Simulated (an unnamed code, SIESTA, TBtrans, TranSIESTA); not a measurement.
# Green-function transport: Ca(111) with the stacking steps - + -

Which level of theory is enough for the transmission of Ca(111) with the stacking steps - + -? The current runs along the third cell vector; the first and last atoms are layers of the leads.

Program: SIESTA 5.4.2, TranSIESTA 5.4.2, TBtrans 5.4.2 and the unnamed code. Level of theory: PBE, numerical atomic orbitals (DZP), PseudoDojo norm-conserving files converted to PSML; other levels are named step by step, in the first sound run; inputs show where later runs differ. Results are calculated unless marked as measured.

**1. Set-up**

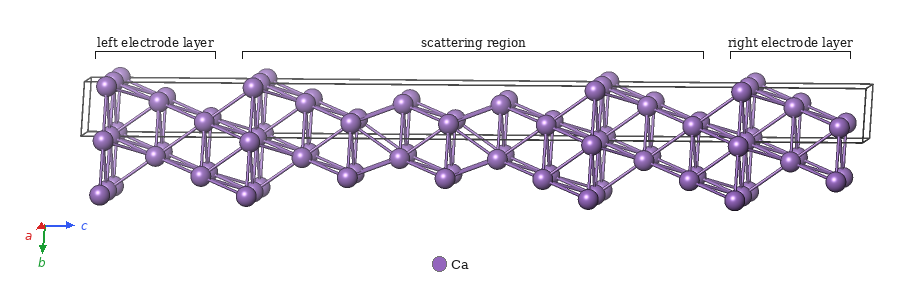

The cell as given, from the side, with the c axis across the page (calcium purple). 2×2×1 cells are drawn. Some periodic images of atoms are drawn too.

The cell holds 16 atoms: 16 Ca. Its edges and angles: a = 3.903 Å, b = 3.903 Å, c = 50.992 Å, α = 90.0°, β = 90.0°, γ = 60.0°. Regions: left electrode layer, 3 atoms (3 Ca); scattering region, 10 atoms (10 Ca); right electrode layer, 3 atoms (3 Ca). The structure's axis is c.

As a file:

```xyz
16
Lattice="3.9032 0.0000 0.0000 1.9516 3.3803 0.0000 0.0000 0.0000 50.9916" Properties=species:S:1:pos:R:3 pbc="T T T"
Ca    0.0000    0.0000    1.5935
Ca    1.9516    1.1268    4.7805
Ca    3.9032    2.2535    7.9674
Ca    0.0000    0.0000   11.1544
Ca    1.9516    1.1268   14.3414
Ca    3.9032    2.2535   17.5284
Ca    1.9516    1.1268   20.7153
Ca    3.9032    2.2535   23.9023
Ca    1.9516    1.1268   27.0893
Ca    3.9032    2.2535   30.2762
Ca    0.0000    0.0000   33.4632
Ca    1.9516    1.1268   36.6502
Ca    3.9032    2.2535   39.8372
Ca    0.0000    0.0000   43.0241
Ca    1.9516    1.1268   46.2111
Ca    3.9032    2.2535   49.3981
```

**2. Bulk run of the lead**

First the electrode alone: a periodic run of one principal layer, saved for the self-energies. Its Fermi level is the reference for all that follows.

The input, ELEC.fdf:

```
SystemLabel ELEC
NumberOfAtoms 3
NumberOfSpecies 1
%block ChemicalSpeciesLabel
  1 20 Ca
%endblock ChemicalSpeciesLabel
LatticeConstant 1.0 Ang
%block LatticeVectors
  3.903229 0.000000 0.000000
  1.951615 3.380296 0.000000
  0.000000 0.000000 9.560920
%endblock LatticeVectors
AtomicCoordinatesFormat Ang
%block AtomicCoordinatesAndAtomicSpecies
  0.000000 0.000000 1.593487 1
  1.951615 1.126765 4.780460 1
  3.903229 2.253531 7.967434 1
%endblock AtomicCoordinatesAndAtomicSpecies
XC.Functional GGA
XC.Authors PBE
PAO.BasisSize DZP
PAO.EnergyShift 0.01 Ry
PAO.SplitNorm 0.15
Mesh.Cutoff 300 Ry
ElectronicTemperature 300 K
Spin non-polarized
MaxSCFIterations 200
SCF.MustConverge true
SCF.DM.Tolerance 0.0001
SCF.H.Tolerance 0.001 eV
SCF.Mixer.Method Pulay
SCF.Mixer.Weight 0.05
SCF.Mixer.History 10
WriteMullikenPop 1
%block kgrid.MonkhorstPack
  8 0 0 0.0
  0 8 0 0.0
  0 0 10 0.0
%endblock kgrid.MonkhorstPack
Diag.ParallelOverK true
TS.HS.Save true
TS.DE.Save true
```

Run with:

```sh
$ OMP_NUM_THREADS=1 mpirun -n 4 siesta ELEC.fdf > dzp.lead.out
```

Log:

```text
[set-up: chosen lines alone; mixer, timer, moment and ruler lines and repeats of a warning are left out throughout]
                           *  WELCOME TO SIESTA  *
reinit: Reading from file ELEC.fdf
reinit: System Label: ELEC
Semicore shell(s) with  8 electrons included in the valence for Ca
%block PAO.Basis                 # Define Basis set
# WARNING: This information might be incomplete!
Ca                    4                    # Species label, number of l-shells
 n=3   0   1                         # n, l, Nzeta
   3.189
   1.000
 n=4   0   2                         # n, l, Nzeta
   8.412      6.393
   1.000      1.000
 n=3   1   1                         # n, l, Nzeta
   3.626
   1.000
 n=4   1   1                         # n, l, Nzeta
   8.412
   1.000
%endblock PAO.Basis
siesta: System type = bulk
initatomlists: Number of atoms, orbitals, and projectors:      3    27    54
redata: Spin configuration                          = none
redata: Mesh Cutoff                                 =   300.0000 Ry
redata: Max. number of SCF Iter                     =      200
Total number of electrons:    30.000000
siesta: k-grid: Number of k-points = 360
Attempting to read DM from file... Failed...
InitMesh: MESH = 36 x 36 x 100 = 129600
InitMesh: Mesh cutoff (required, used) =   300.000   302.345 Ry
[...]
iscf     Eharris(eV)        E_KS(eV)     FreeEng(eV)     dDmax    Ef(eV) dHmax(eV)
   scf:    1    -3149.948983    -3156.139180    -3156.144256  0.453976 -3.015260  2.284363
   scf:    2    -3156.177379    -3156.158341    -3156.163428  0.010635 -3.021040  2.142447
   scf:    3    -3156.401813    -3156.292392    -3156.297595  0.144338 -3.104606  0.026425
   scf:    4    -3156.287525    -3156.290177    -3156.295389  0.018648 -3.119076  0.280747
   scf:    5    -3156.294271    -3156.292403    -3156.297604  0.016437 -3.110734  0.015495
   scf:    6    -3156.292416    -3156.292410    -3156.297611  0.000825 -3.110572  0.002522
mix: Pulay -- inversion failed, > SVD [rank/size] 3 / 5
   scf:    7    -3156.292410    -3156.292410    -3156.297611  0.000156 -3.110487  0.000029
   scf:    8    -3156.292410    -3156.292410    -3156.297611  0.000001 -3.110486  0.000026
SCF Convergence by DM+H criterion
max |DM_out - DM_in|         :     0.0000007185
max |H_out - H_in|      (eV) :     0.0000261076
SCF cycle converged after 8 iterations
[...]
siesta: E_KS(eV) =            -3156.2924
[...]
Max    0.000479    constrained
[...]
siesta: Final energy (eV):
siesta:  Band Struct. =    -806.712752
siesta:       Kinetic =    1058.421541
siesta:       Hartree =     788.598044
siesta:         Edftu =       0.000000
siesta:       Eso     =       0.000000
siesta:    Ext. field =       0.000000
siesta:         Exch. =    -551.104997
siesta:         Corr. =     -40.062578
siesta:     Bulk bias =       0.000000
siesta:   Exch.-corr. =    -591.167575
siesta:  Ion-electron =   -2885.791706
siesta:       Ion-ion =   -1526.352713
siesta:       Ekinion =       0.000000
siesta: D3 dispersion =       0.000000
siesta:         Total =   -3156.292410
siesta:         Fermi =      -3.110486
[...]
WARNING: BASIS_ENTHALPY and BASIS_HARRIS_ENTHALPY files are deprecated. They will be removed in future releases.
[...]
Mulliken Atomic Populations:
Atom #   charge [q] valence [e]  Species
     1     0.000008    9.999992  Ca
     2    -0.000016   10.000016  Ca
     3     0.000008    9.999992  Ca
--------------------
 Total     0.000000
[...]
Job completed
Job completed
```

Wall time 2.6 s (4 MPI ranks of Arm Neoverse V1, shared host); peak memory 0.65 GiB.

Numbers from this step:

- free energy: -3156.2976 eV
- Fermi energy: -3.110 eV
- orbitals: 27
- largest coupling past the next principal layer: 0 eV

SIESTA lists orbital radii in bohr. The longest on the lead's atoms, 8.41 bohr, is 4.45 Å, so two such orbitals overlap up to 8.90 Å; the nearest atoms of layers two apart are 12.95 Å apart. The projectors of the pseudopotentials let the Hamiltonian reach a little farther than the overlap.

The open system couples each principal layer to its neighbours alone. The stored Hamiltonian has no element past the next layer.

**3. Self-consistent junction, 0 V, case PBE, DZP**

This step: PBE, numerical atomic orbitals (DZP), PseudoDojo norm-conserving files converted to PSML; open system by non-equilibrium Green functions (TranSIESTA 5.4.2).

The scattering region is made self-consistent with the leads attached; the density comes from a contour in the complex plane, and the charge is free to flow in or out.

The input, DEV.fdf:

```
SystemLabel DEV
NumberOfAtoms 16
NumberOfSpecies 1
%block ChemicalSpeciesLabel
  1 20 Ca
%endblock ChemicalSpeciesLabel
LatticeConstant 1.0 Ang
%block LatticeVectors
  3.903229 0.000000 0.000000
  1.951615 3.380296 0.000000
  0.000000 0.000000 50.991576
%endblock LatticeVectors
AtomicCoordinatesFormat Ang
%block AtomicCoordinatesAndAtomicSpecies
  0.000000 0.000000 1.593487 1
  1.951615 1.126765 4.780460 1
  3.903229 2.253531 7.967434 1
  0.000000 0.000000 11.154407 1
  1.951615 1.126765 14.341381 1
  3.903229 2.253531 17.528354 1
  1.951615 1.126765 20.715328 1
  3.903229 2.253531 23.902301 1
  1.951615 1.126765 27.089275 1
  3.903229 2.253531 30.276248 1
  0.000000 0.000000 33.463222 1
  1.951615 1.126765 36.650195 1
  3.903229 2.253531 39.837169 1
  0.000000 0.000000 43.024142 1
  1.951615 1.126765 46.211116 1
  3.903229 2.253531 49.398089 1
%endblock AtomicCoordinatesAndAtomicSpecies
XC.Functional GGA
XC.Authors PBE
PAO.BasisSize DZP
PAO.EnergyShift 0.01 Ry
PAO.SplitNorm 0.15
Mesh.Cutoff 300 Ry
ElectronicTemperature 300 K
Spin non-polarized
MaxSCFIterations 200
SCF.MustConverge true
SCF.DM.Tolerance 0.002
SCF.H.Tolerance 0.03 eV
TS.SCF.DM.Tolerance 0.0001
TS.SCF.H.Tolerance 2.205e-04 Ry
SCF.Mixer.Method Pulay
SCF.Mixer.Weight 0.05
SCF.Mixer.History 10
WriteMullikenPop 1
%block kgrid.MonkhorstPack
  8 0 0 0.0
  0 8 0 0.0
  0 0 2 0.0
%endblock kgrid.MonkhorstPack
%block TS.Elecs
  Left
  Right
%endblock TS.Elecs
%block TS.Elec.Left
  HS ELEC.TSHS
  DM-init bulk
  chemical-potential Left
  semi-inf-direction -A3
  electrode-position 1
  bulk true
  Eta 0.0001 eV
  Out-of-core true
  tbt.Out-of-core false
%endblock TS.Elec.Left
%block TS.Elec.Right
  HS ELEC.TSHS
  DM-init bulk
  chemical-potential Right
  semi-inf-direction +A3
  electrode-position end -1
  bulk true
  Eta 0.0001 eV
  Out-of-core true
  tbt.Out-of-core false
%endblock TS.Elec.Right
%block TS.ChemPots
  Left
  Right
%endblock TS.ChemPots
%block TS.ChemPot.Left
  mu V/2
  contour.eq
    begin
      C-Left
      T-Left
    end
%endblock TS.ChemPot.Left
%block TS.Contour.C-Left
  part circle
  from -70.0 eV + V/2 to -10 kT + V/2
  points 40
  method g-legendre
%endblock TS.Contour.C-Left
%block TS.Contour.T-Left
  part tail
  from prev to inf
  points 10
  method g-fermi
%endblock TS.Contour.T-Left
%block TS.ChemPot.Right
  mu -V/2
  contour.eq
    begin
      C-Right
      T-Right
    end
%endblock TS.ChemPot.Right
%block TS.Contour.C-Right
  part circle
  from -70.0 eV - V/2 to -10 kT - V/2
  points 40
  method g-legendre
%endblock TS.Contour.C-Right
%block TS.Contour.T-Right
  part tail
  from prev to inf
  points 10
  method g-fermi
%endblock TS.Contour.T-Right
TS.Elecs.Neglect.Principal true
TS.Contours.Eq.Pole 2.5 eV
%block TS.Contours.nEq
  neq
%endblock TS.Contours.nEq
%block TS.Contour.nEq.neq
  part line
  from -|V|/2 - 5 kT to |V|/2 + 5 kT
  delta 0.02 eV
  method mid-rule
%endblock TS.Contour.nEq.neq
Diag.ParallelOverK true
SaveElectrostaticPotential true
DM.UseSaveDM true
SolutionMethod transiesta
TS.Voltage 0 eV
TS.SCF.dQ.Converge false
TS.Contours.nEq.Eta 0.005 eV
```

Run with:

```sh
$ OMP_NUM_THREADS=1 mpirun -n 4 siesta DEV.fdf > dzp.scf0.out
```

Log:

```text
[set-up: chosen lines alone; mixer, timer, moment and ruler lines and repeats of a warning are left out throughout]
                           *  WELCOME TO SIESTA  *
reinit: Reading from file DEV.fdf
reinit: System Label: DEV
Semicore shell(s) with  8 electrons included in the valence for Ca
# WARNING: This information might be incomplete!
siesta: System type = bulk
initatomlists: Number of atoms, orbitals, and projectors:     16   144   288
redata: Spin configuration                          = none
redata: Mesh Cutoff                                 =   300.0000 Ry
redata: Max. number of SCF Iter                     =      200
Total number of electrons:   160.000000
siesta: k-grid: Number of k-points = 77
Electrode: Left has very few k-points in the semi-infinite direction, at least 20 is recommended.
ts: Voltage                                         =    0.0000 Volts
ts: Electronic temperature                          =  300.000000 K
ts: Solution method                                 =    BTD
ts:           >> Electrodes <<
ts: >> Left
ts:   Semi-infinite direction for electrode         = negative wrt. E3
ts:   Chemical shift                                =    0.000000 eV
ts:   Electronic temperature                        =  300.000000 K
ts:   Bulk H, S in electrode region                 =    T
ts: >> Right
ts:   Semi-infinite direction for electrode         = positive wrt. E3
ts:   Chemical shift                                =    0.000000 eV
ts:   Electronic temperature                        =  300.000000 K
ts:   Bulk H, S in electrode region                 =    T
ts:            >> Residual contour <<
ts:    Number of poles                              =   16
ts:          >> Equilibrium contour <<
 Left principal cell is perfect!
 Right principal cell is perfect!
Attempting to read DM, EDM from TSDE file... Failed...
Attempting to read DM from file... Failed...
transiesta: Initialization run using siesta
InitMesh: MESH = 36 x 36 x 540 = 699840
InitMesh: Mesh cutoff (required, used) =   300.000   309.951 Ry
[...]
iscf     Eharris(eV)        E_KS(eV)     FreeEng(eV)     dDmax    Ef(eV) dHmax(eV)
   scf:    1   -16799.674984   -16832.725761   -16832.745427  0.455723 -2.999672  5.497002
   scf:    2   -16827.815605   -16831.282847   -16831.302189  0.072731 -3.083822 19.629616
   scf:    3   -16830.927413   -16832.626905   -16832.646709  0.084885 -3.009169 10.397525
   scf:    4   -16832.619236   -16832.623577   -16832.643400  0.004748 -3.014790 10.758168
   scf:    5   -16834.135903   -16833.570846   -16833.591008  0.160377 -3.416146  0.235094
   scf:    6   -16833.574571   -16833.573098   -16833.593313  0.009889 -3.444667  0.189793
   scf:    7   -16833.573105   -16833.573104   -16833.593319  0.000146 -3.444857  0.175841
   scf:    8   -16833.573178   -16833.573151   -16833.593368  0.000895 -3.448477  0.157163
   scf:    9   -16833.573319   -16833.573269   -16833.593489  0.001810 -3.455635  0.067907
   scf:   10   -16833.572770   -16833.573087   -16833.593317  0.002721 -3.465415  0.114170
   scf:   11   -16833.573226   -16833.573159   -16833.593391  0.000495 -3.469175  0.085728
   scf:   12   -16833.573354   -16833.573294   -16833.593521  0.001918 -3.467384  0.005092
SCF Convergence by DM+H criterion
max |DM_out - DM_in|         :     0.0019178347
max |H_out - H_in|      (eV) :     0.0050915925
SCF cycle converged after 12 iterations
[...]
*  WELCOME TO TRANSIESTA  *
[...]
transiesta: Initializing bulk DM in electrodes.
[...]
transiesta: Charge distribution, target =    160.00000
Total charge                  [Q]  :    160.00243
Device                        [D]  :     99.77451
Left                          [E1] :    29.77699
Left                 / device [C1] :     0.22585
Right                         [E2] :    29.77699
Right                / device [C2] :     0.22509
Other                         [O]  :      0.22301
Excess charge                [dQ]  :  2.43499E-03
ts-q:         D        E1        C1        E2        C2         dQ
ts-q:    99.799    29.777     0.238    29.777     0.240  0.547E-01
[...]
iscf     Eharris(eV)        E_KS(eV)     FreeEng(eV)     dDmax    Ef(eV) dHmax(eV)
ts-scf:    1   -19493.482460   -19493.148575   -19493.148575  0.015970 -3.467384  0.604082
ts-q:    99.777    29.777     0.212    29.777     0.197 -0.365E-01
ts-scf:    2   -19491.651083   -19492.441263   -19492.441263  0.022643 -3.467384  3.285494
ts-q:    99.738    29.777     0.207    29.777     0.207 -0.710E-01
ts-scf:    3   -19492.352970   -19492.423663   -19492.423663  0.011309 -3.467384  0.915605
ts-q:    99.766    29.777     0.228    29.777     0.222 -0.659E-02
ts-scf:    4   -19493.220936   -19492.817365   -19492.817365  0.013163 -3.467384  0.832105
ts-q:    99.777    29.777     0.225    29.777     0.226  0.460E-02
ts-scf:    5   -19492.899003   -19492.859713   -19492.859713  0.004146 -3.467384  0.104470
ts-q:    99.776    29.777     0.225    29.777     0.225  0.235E-02
ts-scf:    6   -19492.839002   -19492.849790   -19492.849790  0.000950 -3.467384  0.013751
ts-q:    99.776    29.777     0.224    29.777     0.225  0.184E-02
ts-scf:    7   -19492.838392   -19492.844191   -19492.844191  0.000606 -3.467384  0.017610
ts-q:    99.776    29.777     0.224    29.777     0.224  0.159E-02
ts-scf:    8   -19492.836570   -19492.840427   -19492.840427  0.000326 -3.467384  0.005652
ts-q:    99.776    29.777     0.224    29.777     0.224  0.161E-02
ts-scf:    9   -19492.836999   -19492.838710   -19492.838710  0.000369 -3.467384  0.004583
ts-q:    99.776    29.777     0.224    29.777     0.224  0.133E-02
ts-scf:   10   -19492.833331   -19492.836072   -19492.836072  0.000088 -3.467384  0.003441
ts-q:    99.777    29.777     0.224    29.777     0.224  0.166E-02
ts-scf:   11   -19492.838768   -19492.837360   -19492.837360  0.000117 -3.467384  0.005680
ts-q:    99.777    29.777     0.224    29.777     0.224  0.146E-02
ts-scf:   12   -19492.833624   -19492.835529   -19492.835529  0.000050 -3.467384  0.001650
SCF Convergence by DM+H criterion
max |DM_out - DM_in|         :     0.0000503922
max |H_out - H_in|      (eV) :     0.0016504089
     Q(TS) - Q(dev)          :     0.0014608895
SCF cycle converged after 12 iterations
[...]
siesta: E_KS(eV) =           -16833.6039
[...]
Max    0.019131    constrained
[...]
Max    0.018168    constrained
[...]
transiesta: Charge distribution, target =    160.00000
Total charge                  [Q]  :    160.00146
Device                        [D]  :     99.77663
Left                          [E1] :    29.77699
Left                 / device [C1] :     0.22423
Right                         [E2] :    29.77699
Right                / device [C2] :     0.22361
Other                         [O]  :      0.22301
Excess charge                [dQ]  :  1.46089E-03
[...]
siesta: Final energy (eV):
siesta:  Band Struct. =   -4361.406961
siesta:       Kinetic =    5645.190636
siesta:       Hartree =    4147.071488
siesta:         Edftu =       0.000000
siesta:       Eso     =       0.000000
siesta:    Ext. field =       0.000000
siesta:         Exch. =   -2939.271496
siesta:         Corr. =    -213.673061
siesta:     Bulk bias =       0.000000
siesta:   Exch.-corr. =   -3152.944557
siesta:  Ion-electron =  -15332.468441
siesta:       Ion-ion =   -8140.453042
siesta:       Ekinion =       0.000000
siesta: D3 dispersion =       0.000000
siesta:         Total =  -16833.603916
ts:         E-dN  =       0.000000
ts:     Band Stru =   -2723.867947
ts:       Kinetic =    3529.553396
ts:      Ion-elec =  -15876.062813
ts:         Total =  -19492.835529
siesta:         Fermi =      -3.467384
[...]
WARNING: BASIS_ENTHALPY and BASIS_HARRIS_ENTHALPY files are deprecated. They will be removed in future releases.
[...]
Mulliken Atomic Populations:
Atom #   charge [q] valence [e]  Species
     1     0.000008    9.999992  Ca
     2    -0.000132   10.000132  Ca
     3    -0.000487   10.000487  Ca
     4     0.003070    9.996930  Ca
     5     0.004319    9.995681  Ca
     6    -0.004897   10.004897  Ca
     7    -0.002540   10.002540  Ca
     8    -0.002608   10.002608  Ca
     9    -0.004881   10.004881  Ca
    10     0.004372    9.995628  Ca
    11     0.002875    9.997125  Ca
    12     0.000299    9.999701  Ca
    13    -0.000560   10.000560  Ca
    14    -0.000193   10.000193  Ca
    15    -0.000115   10.000115  Ca
    16     0.000008    9.999992  Ca
--------------------
 Total    -0.001461
[...]
Job completed
Job completed
```

Run time: 25 s. Hardware: 4 MPI ranks; peak memory 0.85 GiB.

Numbers from this step:

```yaml
orbitals: 144
excess_charge_of_the_open_region: 0.00146 e
```

The open region is not held to a fixed charge; it ends 0.0015 electron over neutrality, which is small.

(Part 1 of 4 ends here.)

[Logs are printed without paths, hosts, clocks, repeated set-up lines and the standing remarks that a program may print on its own settings, such as how far it seeks lower states.]

[Hosts, paths, dates, database ids (printed as entryN), source tags and the programs' standing remarks are cut or masked in the printed files.]

[The hand estimate by Mott's formula is printed only where it lies within 25 % of the full integral.]
